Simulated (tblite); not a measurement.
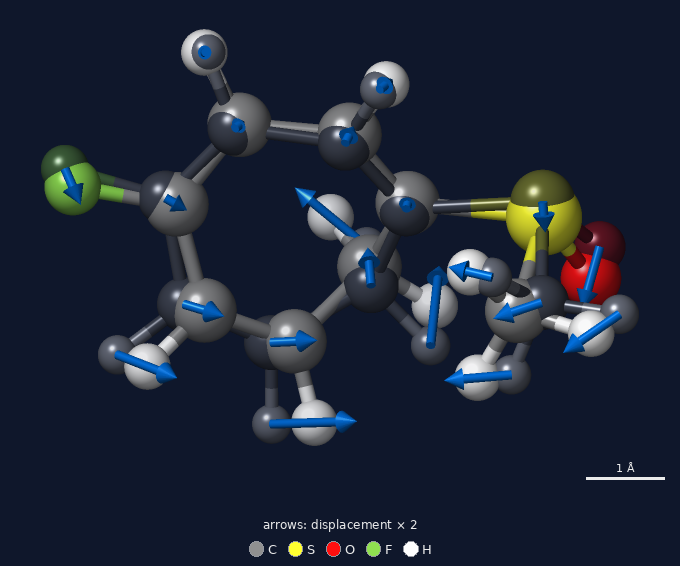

This is a relaxation of C8H9FOS. The starting structure is drawn faded, the final one solid; blue arrows show the displacements, magnified 2 times. The two geometries are superimposed by the best rigid fit.

A ball-and-stick model, seen at a tilt.

Method: GFN2-xTB geometry optimisation, gas phase (tblite). 

Question: Atoms of which element are displaced furthest, and by how much?

Answer: Hydrogen: up to 0.76 Å, against 0.42 Å for oxygen.

Question: What did the optimiser do to the structure, and how much energy did it gain?

Answer: An H atom moves most after the best rigid fit: 0.76 Å. Largest moves by element: H 0.76 Å, O 0.42 Å, C 0.33 Å, F 0.26 Å, S 0.21 Å. Near-neighbour distances that change, for instance: O–S 1.498 → 1.463 Å, C–S 1.828 → 1.855 Å, C–C 1.516 → 1.490 Å, C–C 1.332 → 1.351 Å. Bond angles that change, for instance: C–C–C 116.3° → 105.1°, C–C–H 105.7° → 112.2°, C–C–C 127.8° → 122.0°. Among other motions, torsion angles change about C–C by about 30°, C–C by about 30°. After 82 geometry steps the energy has fallen by 6.93 kcal/mol.

Run time: the GFN2-xTB geometry optimisation behind this (20 atoms in its input) took 1.2 s on one thread of Arm Neoverse N1, with a peak memory of 0.18 GiB. The host was shared with other jobs, which can slow a run.
